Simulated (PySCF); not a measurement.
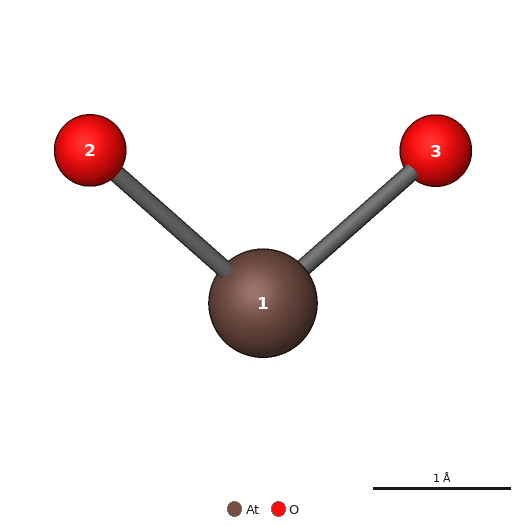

State: charge +1, singlet. The computed structure is the end point of a PBE0/def2-TZVP with core potentials optimisation.

What are the angles O2–At1–O3?

```json
{"angle": "O2–At1–O3", "degrees": "105.6"}
```

Timing: the run behind this (3 atoms in its input) took 16 s on 4 threads (processor not recorded).
